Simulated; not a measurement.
## TaNH5O3F: molecular dynamics (part 1 of 3)

System: TaNH5O3F.
Method: RHF/def2-SVP.

It belongs to a series of runs on one base structure; here: dynamics from the start. Figures and captions count atoms from 1; the log counts them from 0 in places.

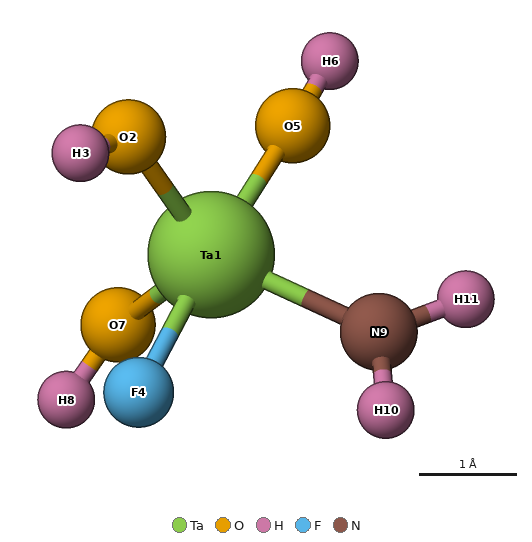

Figure 1. The structure as given in the input (ball-and-stick view, seen at a tilt; atoms are numbered from 1 in the order of the input). Sticks mark near contacts.

**Key numbers**

| quantity | value |
| --- | --- |
| outcome | finished |
| mean temperature over the second half | 263 K |
| trajectory | 166 steps, 83 fs |
| ensemble | nve |
| temperature in the input | 500.0 K |
| time step | 0.5 fs |
| potential energy (last step) | −11911.0266 eV |
| mean-field energy (last step) | −11911.0266 eV |
| largest force (length of the vector) (last step) | 2.395 eV/Å |
| hardware | 4 threads of Arm Neoverse V1, 24 GiB of memory available, shared host |
| wall time | 3.8 min (CPU time 14 min) |
| peak memory | 0.3 GiB |

**Remarks**

So short a trajectory is not equilibrated.

**Input**
```yaml
crystal:
  periodic: [false, false, false]
  atoms:
    - { symbol: Ta, position_ang: [-0.090442, -0.141661, -0.056375] }
    - { symbol: O, position_ang: [1.818101, -0.151208, 0.041079] }
    - { symbol: H, position_ang: [2.387276, -0.208454, 0.792963] }
    - { symbol: F, position_ang: [-0.098603, -0.155355, 1.874857] }
    - { symbol: O, position_ang: [-0.156607, -0.231345, -1.931589] }
    - { symbol: H, position_ang: [-0.187376, -0.230256, -2.869595] }
    - { symbol: O, position_ang: [-1.04663, 1.510857, 0.04967] }
    - { symbol: H, position_ang: [-1.367253, 1.974193, 0.808042] }
    - { symbol: "N", position_ang: [-1.074843, -1.851916, 0.128996] }
    - { symbol: H, position_ang: [-1.304008, -2.25434, 1.019222] }
    - { symbol: H, position_ang: [-1.402716, -2.417916, -0.630668] }
basis:
  gaussian: { orbitals: def2-SVP }
hamiltonian:
  xc: hf
md:
  timestep: 0.5
  n_steps: 166
  ensemble: nve
  temperature: 500.0
  initial_velocities: maxwell_boltzmann
  seed: 594991
```

Command:
```bash
dft run input.yaml --threads 4 --pin off --max-ram 5120MiB --backend cpu --events-out ev --progress --plain --runs-dir out
```

**Output**
```
Engine: dft, aarch64-unknown-linux-gnu
Functional definition: HF
  exchange = exact_x
  correlation = 0
1342 factors; integrals over basis functions are off by at most 7.1e-4 eV
mean field evaluation 1: about -11901.8688 eV, gradient 7.1e1 eV
mean field evaluation 2: about -11902.0356 eV, gradient 7.2e1 eV
mean field evaluation 4: about -11911.1375 eV, gradient 4.3e0 eV
mean field evaluation 8: about -11911.2254 eV, gradient 3.2e-1 eV
mean field -11911.22582504 eV, -437.7294753512 hartree, gradient 1.3e-5 eV, S^2 0.000000; 0 other end points of the search recorded, 0 dependent functions left out
the calculation of the forces begins
reference -11911.22582504 eV, -437.7294753512 hartree; 29, 29 occupied and 98, 98 virtual orbitals, 1342 factors
md step     0: t =     0.00 fs  T =   500.0 K  F+E_penalty+E_count = -11911.22582504 eV  E_kin = 0.581670 eV  conserved = -11910.64415504 eV  (37 SCF iters)
these checks for a lower state are left out or cut short: starts, cluster_reference, orbital_swaps, neighbouring_geometries, increment
1342 factors; integrals over basis functions are off by at most 6.6e-4 eV
mean field evaluation 16: about -11910.8866 eV, gradient 5.5e0 eV
mean field -11911.20994648 eV, -437.7288918252 hartree, gradient 1.3e-5 eV, S^2 0.000000; 0 other end points of the search recorded, 0 dependent functions left out
the calculation of the forces begins
reference -11911.20994648 eV, -437.7288918252 hartree; 29, 29 occupied and 98, 98 virtual orbitals, 1342 factors
md step     1: t =     0.50 fs  T =   486.7 K  F+E_penalty+E_count = -11911.20994648 eV  E_kin = 0.566242 eV  conserved = -11910.64370430 eV  (40 SCF iters)
[... from here on the SCF iterations and repeated set-up lines of each step are left out, up to the last step ...]
md step     2: t =     1.00 fs  T =   454.6 K  F+E_penalty+E_count = -11911.17103089 eV  E_kin = 0.528870 eV  conserved = -11910.64216049 eV  (40 SCF iters)
md step     3: t =     1.50 fs  T =   423.3 K  F+E_penalty+E_count = -11911.13299359 eV  E_kin = 0.492441 eV  conserved = -11910.64055226 eV  (39 SCF iters)
md step     4: t =     2.00 fs  T =   412.4 K  F+E_penalty+E_count = -11911.12003151 eV  E_kin = 0.479814 eV  conserved = -11910.64021774 eV  (39 SCF iters)
md step     5: t =     2.50 fs  T =   426.1 K  F+E_penalty+E_count = -11911.13716841 eV  E_kin = 0.495747 eV  conserved = -11910.64142121 eV  (41 SCF iters)
md step     6: t =     3.00 fs  T =   449.9 K  F+E_penalty+E_count = -11911.16642972 eV  E_kin = 0.523358 eV  conserved = -11910.64307153 eV  (39 SCF iters)
md step     7: t =     3.50 fs  T =   463.0 K  F+E_penalty+E_count = -11911.18252394 eV  E_kin = 0.538585 eV  conserved = -11910.64393921 eV  (39 SCF iters)
md step     8: t =     4.00 fs  T =   453.5 K  F+E_penalty+E_count = -11911.17127565 eV  E_kin = 0.527615 eV  conserved = -11910.64366021 eV  (39 SCF iters)
md step     9: t =     4.50 fs  T =   424.0 K  F+E_penalty+E_count = -11911.13594655 eV  E_kin = 0.493309 eV  conserved = -11910.64263790 eV  (39 SCF iters)
md step    10: t =     5.00 fs  T =   387.0 K  F+E_penalty+E_count = -11911.09176012 eV  E_kin = 0.450264 eV  conserved = -11910.64149578 eV  (41 SCF iters)
md step    11: t =     5.50 fs  T =   357.3 K  F+E_penalty+E_count = -11911.05634722 eV  E_kin = 0.415621 eV  conserved = -11910.64072669 eV  (41 SCF iters)
md step    12: t =     6.00 fs  T =   344.8 K  F+E_penalty+E_count = -11911.04176783 eV  E_kin = 0.401169 eV  conserved = -11910.64059891 eV  (41 SCF iters)
md step    13: t =     6.50 fs  T =   351.5 K  F+E_penalty+E_count = -11911.05003016 eV  E_kin = 0.408872 eV  conserved = -11910.64115840 eV  (41 SCF iters)
md step    14: t =     7.00 fs  T =   369.7 K  F+E_penalty+E_count = -11911.07234836 eV  E_kin = 0.430128 eV  conserved = -11910.64222000 eV  (40 SCF iters)
md step    15: t =     7.50 fs  T =   385.9 K  F+E_penalty+E_count = -11911.09229867 eV  E_kin = 0.448954 eV  conserved = -11910.64334480 eV  (40 SCF iters)
md step    16: t =     8.00 fs  T =   386.0 K  F+E_penalty+E_count = -11911.09298526 eV  E_kin = 0.449081 eV  conserved = -11910.64390441 eV  (40 SCF iters)
md step    17: t =     8.50 fs  T =   363.9 K  F+E_penalty+E_count = -11911.06677779 eV  E_kin = 0.423389 eV  conserved = -11910.64338921 eV  (40 SCF iters)
md step    18: t =     9.00 fs  T =   327.2 K  F+E_penalty+E_count = -11911.02256022 eV  E_kin = 0.380615 eV  conserved = -11910.64194479 eV  (37 SCF iters)
md step    19: t =     9.50 fs  T =   294.1 K  F+E_penalty+E_count = -11910.98273211 eV  E_kin = 0.342133 eV  conserved = -11910.64059940 eV  (40 SCF iters)
md step    20: t =    10.00 fs  T =   281.2 K  F+E_penalty+E_count = -11910.96759787 eV  E_kin = 0.327107 eV  conserved = -11910.64049059 eV  (41 SCF iters)
md step    21: t =    10.50 fs  T =   289.9 K  F+E_penalty+E_count = -11910.97885454 eV  E_kin = 0.337197 eV  conserved = -11910.64165715 eV  (41 SCF iters)
md step    22: t =    11.00 fs  T =   306.0 K  F+E_penalty+E_count = -11910.99897250 eV  E_kin = 0.355944 eV  conserved = -11910.64302835 eV  (40 SCF iters)
md step    23: t =    11.50 fs  T =   312.1 K  F+E_penalty+E_count = -11911.00664315 eV  E_kin = 0.363031 eV  conserved = -11910.64361208 eV  (40 SCF iters)
md step    24: t =    12.00 fs  T =   299.7 K  F+E_penalty+E_count = -11910.99184337 eV  E_kin = 0.348602 eV  conserved = -11910.64324161 eV  (40 SCF iters)
md step    25: t =    12.50 fs  T =   272.4 K  F+E_penalty+E_count = -11910.95919955 eV  E_kin = 0.316861 eV  conserved = -11910.64233838 eV  (40 SCF iters)
md step    26: t =    13.00 fs  T =   241.3 K  F+E_penalty+E_count = -11910.92210469 eV  E_kin = 0.280685 eV  conserved = -11910.64141984 eV  (41 SCF iters)
md step    27: t =    13.50 fs  T =   218.2 K  F+E_penalty+E_count = -11910.89468859 eV  E_kin = 0.253833 eV  conserved = -11910.64085585 eV  (41 SCF iters)
md step    28: t =    14.00 fs  T =   210.5 K  F+E_penalty+E_count = -11910.88574780 eV  E_kin = 0.244914 eV  conserved = -11910.64083345 eV  (41 SCF iters)
md step    29: t =    14.50 fs  T =   218.5 K  F+E_penalty+E_count = -11910.89560412 eV  E_kin = 0.254239 eV  conserved = -11910.64136496 eV  (40 SCF iters)
md step    30: t =    15.00 fs  T =   235.3 K  F+E_penalty+E_count = -11910.91595497 eV  E_kin = 0.273687 eV  conserved = -11910.64226781 eV  (40 SCF iters)
md step    31: t =    15.50 fs  T =   249.1 K  F+E_penalty+E_count = -11910.93298304 eV  E_kin = 0.289838 eV  conserved = -11910.64314483 eV  (40 SCF iters)
md step    32: t =    16.00 fs  T =   249.6 K  F+E_penalty+E_count = -11910.93378377 eV  E_kin = 0.290317 eV  conserved = -11910.64346674 eV  (40 SCF iters)
md step    33: t =    16.50 fs  T =   233.5 K  F+E_penalty+E_count = -11910.91446088 eV  E_kin = 0.271588 eV  conserved = -11910.64287278 eV  (40 SCF iters)
md step    34: t =    17.00 fs  T =   209.3 K  F+E_penalty+E_count = -11910.88506837 eV  E_kin = 0.243449 eV  conserved = -11910.64161969 eV  (40 SCF iters)
md step    35: t =    17.50 fs  T =   192.9 K  F+E_penalty+E_count = -11910.86502766 eV  E_kin = 0.224354 eV  conserved = -11910.64067321 eV  (40 SCF iters)
md step    36: t =    18.00 fs  T =   195.7 K  F+E_penalty+E_count = -11910.86857571 eV  E_kin = 0.227658 eV  conserved = -11910.64091821 eV  (40 SCF iters)
md step    37: t =    18.50 fs  T =   214.8 K  F+E_penalty+E_count = -11910.89204621 eV  E_kin = 0.249897 eV  conserved = -11910.64214971 eV  (38 SCF iters)
md step    38: t =    19.00 fs  T =   235.2 K  F+E_penalty+E_count = -11910.91686927 eV  E_kin = 0.273589 eV  conserved = -11910.64328019 eV  (40 SCF iters)
md step    39: t =    19.50 fs  T =   242.3 K  F+E_penalty+E_count = -11910.92533866 eV  E_kin = 0.281823 eV  conserved = -11910.64351573 eV  (40 SCF iters)
md step    40: t =    20.00 fs  T =   232.0 K  F+E_penalty+E_count = -11910.91277726 eV  E_kin = 0.269860 eV  conserved = -11910.64291756 eV  (40 SCF iters)
md step    41: t =    20.50 fs  T =   211.0 K  F+E_penalty+E_count = -11910.88742607 eV  E_kin = 0.245409 eV  conserved = -11910.64201716 eV  (40 SCF iters)
md step    42: t =    21.00 fs  T =   190.4 K  F+E_penalty+E_count = -11910.86277516 eV  E_kin = 0.221475 eV  conserved = -11910.64129997 eV  (40 SCF iters)
md step    43: t =    21.50 fs  T =   179.6 K  F+E_penalty+E_count = -11910.84993105 eV  E_kin = 0.208914 eV  conserved = -11910.64101749 eV  (41 SCF iters)
md step    44: t =    22.00 fs  T =   182.3 K  F+E_penalty+E_count = -11910.85334120 eV  E_kin = 0.212117 eV  conserved = -11910.64122435 eV  (41 SCF iters)
md step    45: t =    22.50 fs  T =   195.9 K  F+E_penalty+E_count = -11910.86973937 eV  E_kin = 0.227905 eV  conserved = -11910.64183436 eV  (40 SCF iters)
md step    46: t =    23.00 fs  T =   212.3 K  F+E_penalty+E_count = -11910.88958034 eV  E_kin = 0.246957 eV  conserved = -11910.64262322 eV  (40 SCF iters)
md step    47: t =    23.50 fs  T =   221.4 K  F+E_penalty+E_count = -11910.90080778 eV  E_kin = 0.257582 eV  conserved = -11910.64322539 eV  (40 SCF iters)
md step    48: t =    24.00 fs  T =   216.2 K  F+E_penalty+E_count = -11910.89473414 eV  E_kin = 0.251506 eV  conserved = -11910.64322816 eV  (40 SCF iters)
md step    49: t =    24.50 fs  T =   197.6 K  F+E_penalty+E_count = -11910.87227147 eV  E_kin = 0.229828 eV  conserved = -11910.64244353 eV  (40 SCF iters)
md step    50: t =    25.00 fs  T =   176.2 K  F+E_penalty+E_count = -11910.84623216 eV  E_kin = 0.204972 eV  conserved = -11910.64126001 eV  (40 SCF iters)
md step    51: t =    25.50 fs  T =   166.9 K  F+E_penalty+E_count = -11910.83483190 eV  E_kin = 0.194214 eV  conserved = -11910.64061815 eV  (40 SCF iters)
md step    52: t =    26.00 fs  T =   177.4 K  F+E_penalty+E_count = -11910.84762810 eV  E_kin = 0.206427 eV  conserved = -11910.64120081 eV  (40 SCF iters)
md step    53: t =    26.50 fs  T =   200.5 K  F+E_penalty+E_count = -11910.87585772 eV  E_kin = 0.233283 eV  conserved = -11910.64257445 eV  (40 SCF iters)
md step    54: t =    27.00 fs  T =   219.4 K  F+E_penalty+E_count = -11910.89883417 eV  E_kin = 0.255250 eV  conserved = -11910.64358380 eV  (40 SCF iters)
md step    55: t =    27.50 fs  T =   221.1 K  F+E_penalty+E_count = -11910.90077726 eV  E_kin = 0.257236 eV  conserved = -11910.64354158 eV  (39 SCF iters)
md step    56: t =    28.00 fs  T =   205.2 K  F+E_penalty+E_count = -11910.88141799 eV  E_kin = 0.238748 eV  conserved = -11910.64267032 eV  (38 SCF iters)
md step    57: t =    28.50 fs  T =   182.0 K  F+E_penalty+E_count = -11910.85337168 eV  E_kin = 0.211741 eV  conserved = -11910.64163022 eV  (40 SCF iters)
md step    58: t =    29.00 fs  T =   164.6 K  F+E_penalty+E_count = -11910.83240087 eV  E_kin = 0.191433 eV  conserved = -11910.64096794 eV  (41 SCF iters)
md step    59: t =    29.50 fs  T =   161.5 K  F+E_penalty+E_count = -11910.82880414 eV  E_kin = 0.187895 eV  conserved = -11910.64090917 eV  (41 SCF iters)
md step    60: t =    30.00 fs  T =   173.8 K  F+E_penalty+E_count = -11910.84355419 eV  E_kin = 0.202153 eV  conserved = -11910.64140149 eV  (41 SCF iters)
md step    61: t =    30.50 fs  T =   194.9 K  F+E_penalty+E_count = -11910.86891968 eV  E_kin = 0.226703 eV  conserved = -11910.64221693 eV  (40 SCF iters)
md step    62: t =    31.00 fs  T =   214.1 K  F+E_penalty+E_count = -11910.89210454 eV  E_kin = 0.249081 eV  conserved = -11910.64302368 eV  (40 SCF iters)
md step    63: t =    31.50 fs  T =   221.1 K  F+E_penalty+E_count = -11910.90067825 eV  E_kin = 0.257237 eV  conserved = -11910.64344145 eV  (40 SCF iters)
md step    64: t =    32.00 fs  T =   211.0 K  F+E_penalty+E_count = -11910.88867544 eV  E_kin = 0.245521 eV  conserved = -11910.64315409 eV  (40 SCF iters)
md step    65: t =    32.50 fs  T =   188.4 K  F+E_penalty+E_count = -11910.86134107 eV  E_kin = 0.219200 eV  conserved = -11910.64214141 eV  (40 SCF iters)
md step    66: t =    33.00 fs  T =   166.7 K  F+E_penalty+E_count = -11910.83487558 eV  E_kin = 0.193935 eV  conserved = -11910.64094108 eV  (40 SCF iters)
md step    67: t =    33.50 fs  T =   160.9 K  F+E_penalty+E_count = -11910.82773203 eV  E_kin = 0.187229 eV  conserved = -11910.64050317 eV  (39 SCF iters)
md step    68: t =    34.00 fs  T =   176.4 K  F+E_penalty+E_count = -11910.84648973 eV  E_kin = 0.205162 eV  conserved = -11910.64132765 eV  (40 SCF iters)
md step    69: t =    34.50 fs  T =   202.9 K  F+E_penalty+E_count = -11910.87885842 eV  E_kin = 0.236081 eV  conserved = -11910.64277730 eV  (40 SCF iters)
md step    70: t =    35.00 fs  T =   222.9 K  F+E_penalty+E_count = -11910.90298289 eV  E_kin = 0.259286 eV  conserved = -11910.64369653 eV  (39 SCF iters)
md step    71: t =    35.50 fs  T =   224.2 K  F+E_penalty+E_count = -11910.90440156 eV  E_kin = 0.260868 eV  conserved = -11910.64353336 eV  (40 SCF iters)
md step    72: t =    36.00 fs  T =   208.2 K  F+E_penalty+E_count = -11910.88479673 eV  E_kin = 0.242215 eV  conserved = -11910.64258220 eV  (40 SCF iters)
md step    73: t =    36.50 fs  T =   186.3 K  F+E_penalty+E_count = -11910.85819885 eV  E_kin = 0.216708 eV  conserved = -11910.64149102 eV  (40 SCF iters)
md step    74: t =    37.00 fs  T =   172.3 K  F+E_penalty+E_count = -11910.84125492 eV  E_kin = 0.200454 eV  conserved = -11910.64080102 eV  (40 SCF iters)
md step    75: t =    37.50 fs  T =   175.2 K  F+E_penalty+E_count = -11910.84464249 eV  E_kin = 0.203873 eV  conserved = -11910.64076954 eV  (38 SCF iters)
md step    76: t =    38.00 fs  T =   195.5 K  F+E_penalty+E_count = -11910.86879878 eV  E_kin = 0.227437 eV  conserved = -11910.64136134 eV  (40 SCF iters)
md step    77: t =    38.50 fs  T =   225.3 K  F+E_penalty+E_count = -11910.90436807 eV  E_kin = 0.262062 eV  conserved = -11910.64230572 eV  (40 SCF iters)
md step    78: t =    39.00 fs  T =   252.1 K  F+E_penalty+E_count = -11910.93650860 eV  E_kin = 0.293316 eV  conserved = -11910.64319237 eV  (40 SCF iters)
md step    79: t =    39.50 fs  T =   264.7 K  F+E_penalty+E_count = -11910.95148373 eV  E_kin = 0.307890 eV  conserved = -11910.64359378 eV  (40 SCF iters)
md step    80: t =    40.00 fs  T =   258.1 K  F+E_penalty+E_count = -11910.94344956 eV  E_kin = 0.300229 eV  conserved = -11910.64322086 eV  (40 SCF iters)
md step    81: t =    40.50 fs  T =   237.8 K  F+E_penalty+E_count = -11910.91878884 eV  E_kin = 0.276649 eV  conserved = -11910.64213973 eV  (40 SCF iters)
md step    82: t =    41.00 fs  T =   218.0 K  F+E_penalty+E_count = -11910.89456402 eV  E_kin = 0.253593 eV  conserved = -11910.64097111 eV  (39 SCF iters)
md step    83: t =    41.50 fs  T =   213.2 K  F+E_penalty+E_count = -11910.88866958 eV  E_kin = 0.248033 eV  conserved = -11910.64063660 eV  (41 SCF iters)
md step    84: t =    42.00 fs  T =   227.6 K  F+E_penalty+E_count = -11910.90622462 eV  E_kin = 0.264745 eV  conserved = -11910.64147941 eV  (41 SCF iters)
md step    85: t =    42.50 fs  T =   251.0 K  F+E_penalty+E_count = -11910.93476261 eV  E_kin = 0.291976 eV  conserved = -11910.64278654 eV  (39 SCF iters)
md step    86: t =    43.00 fs  T =   267.3 K  F+E_penalty+E_count = -11910.95451967 eV  E_kin = 0.310977 eV  conserved = -11910.64354259 eV  (39 SCF iters)
md step    87: t =    43.50 fs  T =   266.5 K  F+E_penalty+E_count = -11910.95342297 eV  E_kin = 0.310053 eV  conserved = -11910.64336979 eV  (39 SCF iters)
md step    88: t =    44.00 fs  T =   249.9 K  F+E_penalty+E_count = -11910.93333493 eV  E_kin = 0.290761 eV  conserved = -11910.64257387 eV  (40 SCF iters)
md step    89: t =    44.50 fs  T =   227.2 K  F+E_penalty+E_count = -11910.90602662 eV  E_kin = 0.264356 eV  conserved = -11910.64167109 eV  (40 SCF iters)
md step    90: t =    45.00 fs  T =   210.0 K  F+E_penalty+E_count = -11910.88535213 eV  E_kin = 0.244291 eV  conserved = -11910.64106162 eV  (40 SCF iters)
md step    91: t =    45.50 fs  T =   206.2 K  F+E_penalty+E_count = -11910.88078585 eV  E_kin = 0.239832 eV  conserved = -11910.64095423 eV  (40 SCF iters)
md step    92: t =    46.00 fs  T =   217.1 K  F+E_penalty+E_count = -11910.89393344 eV  E_kin = 0.252561 eV  conserved = -11910.64137282 eV  (40 SCF iters)
```
